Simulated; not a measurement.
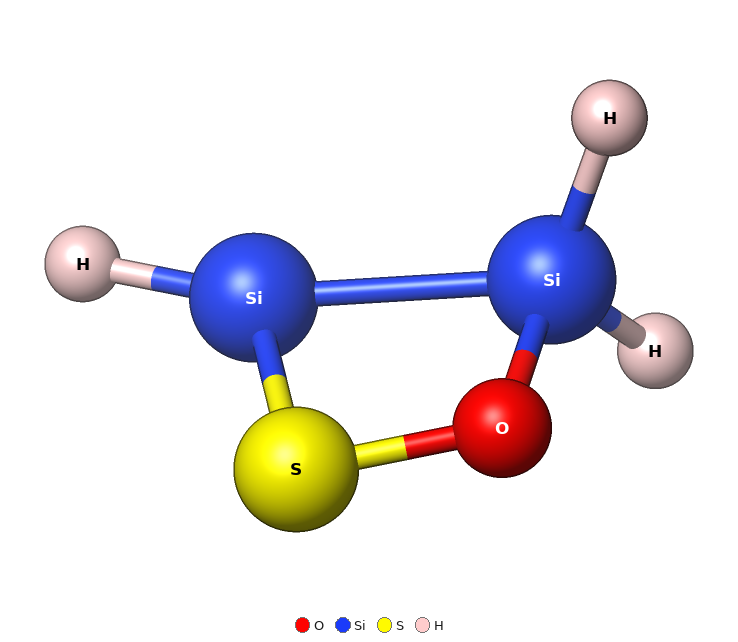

The species has charge +1 and is a spin singlet. The geometry was computed by an optimisation with PBE0-D4/def2-TZVP. No frequency run is at hand to confirm it as a minimum. Method: RHF-CCSD(T), frozen core/def2-TZVPP.

What is the T1 diagnostic?

Answer. 0.023.

Cost: the CCSD(T)/def2-TZVPP run behind this (7 atoms in its input) took 43 s of wall time on 2 threads of Arm Neoverse V2. The host was shared, so the time is rough. The program was a development build.
